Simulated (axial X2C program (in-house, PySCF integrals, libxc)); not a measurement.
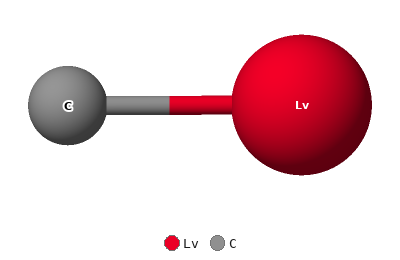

**Figure 1.** The molecule at the reference distance of 2.462 Å.

Relativistic diatomic calculation for LvC⁺

LvC⁺, single determinant with M_S = 1/2 and |Λ| = 0 (not the lowest found). Computed at this level: PBE0, spin-free X2C-1e, Lv dyall-cv3z, C dyall-v3z (cores contracted) (axial X2C program (in-house, PySCF integrals, libxc)).

### Input file
```
{"zs": [116, 6], "q": 1, "bas": ["dyall-cv3z", "dyall-v3z"], "levels": ["PBE0", "HF", "BHandHLYP"], "cc": true, "r0": 2.42, "thr": -1.0, "nmax": 90, "npts": 10, "nst": 2, "ntry": 6}
```

The line is the task of a batch: nuclear charges, charge, bases, the levels to run, a first guess of the distance and further settings. This report covers PBE0 without spin-orbit coupling. The log is that of the reference distance 2.462 Å.

Hardware: 1 thread of Arm Neoverse N1, 16 GiB of memory available, shared host.

The run was one of a batch that the task file lists, launched with:
```bash
python <driver script> task.json out
```

### The program's output
```
spin-free X2C-1e  PBE0
basis functions 224  fitting functions 1156  grid points 5084
iter        total energy     max residual
   1     -51834.659256982     3.71e+00
   2     -51834.847432385     5.47e-03
   3     -51834.833260473     3.95e-02
   4     -51834.847604018     5.33e-03
   5     -51834.847900836     1.22e-03
   6     -51834.847931355     5.48e-04
   7     -51834.847954358     6.15e-04
   8     -51834.847898711     5.80e-04
   9     -51834.847889855     9.51e-05
  10     -51834.847889905     3.85e-05
  11     -51834.847889920     7.82e-06
  12     -51834.847889920     1.50e-06
converged
one-electron -69663.89279337  Coulomb 18457.94701628  exact exchange -190.24447235  xc functional -588.25444747  nuclear repulsion 149.59680699
```

### The points of the curve

| R (Å) | E (hartree) | dipole (D; origin at the first atom, positive when the second is positive) | highest filled (eV) | lowest empty (eV) |
| --- | --- | --- | --- | --- |
| 2.090 | −51834.906048 | −0.08 | −13.72 | −10.56 |
| 2.142 | −51834.904401 | −0.04 | −13.66 | −10.60 |
| 2.240 | −51834.881081 | 0.20 | −13.40 | −11.27 |
| 2.314 | −51834.870882 | 0.40 | −13.24 | −11.32 |
| 2.388 | −51834.859638 | 0.61 | −13.10 | −11.35 |
| 2.462 | −51834.847890 | 0.83 | −12.98 | −11.37 |
| 2.548 | −51834.834090 | 1.10 | −12.84 | −11.37 |
| 2.634 | −51834.820608 | 1.38 | −12.72 | −11.35 |
| 2.745 | −51834.804122 | 1.74 | −12.58 | −11.31 |

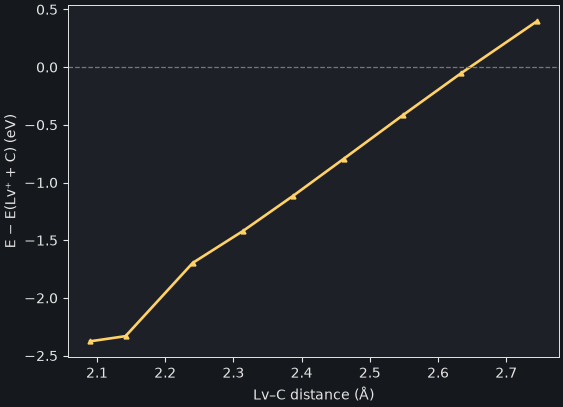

**Figure 2.** Energy at 9 bond lengths, for one set of occupations held fixed; the line joins the points. The lowest point is at 2.09 Å, the end of the range, so no minimum is bracketed. The lowest point lies 2.38 eV below Lv⁺ + C.

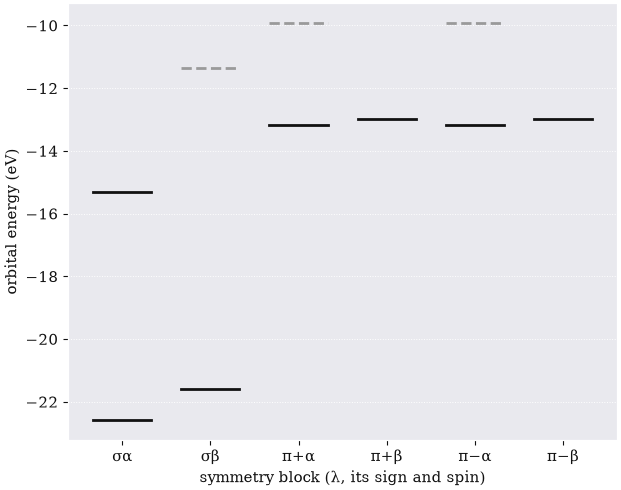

**Figure 3.** Orbital energies near the frontier at 2.46 Å, filled (solid) and empty (dashed); a label such as π−α means λ = −1 and α spin. The highest filled orbital (π−β; 60 % Lv p, 38 % C p) lies at −12.98 eV, the lowest empty one (σβ; 46 % Lv p, 43 % C p) at −11.37 eV.

### Key numbers

```tsv
quantity	value
outcome	converged
largest ⟨S²⟩ along the curve	1.53
wall time	19 s
peak memory	0.67 GiB
```

### Notes

⟨S²⟩ reaches 1.53 where a pure state of this multiplicity has 0.75, so the determinant is spin-contaminated. Limits: at long range the curve rises above Lv⁺ + C, so this determinant doesn't dissociate to them; 9 of the 10 points asked for were kept.
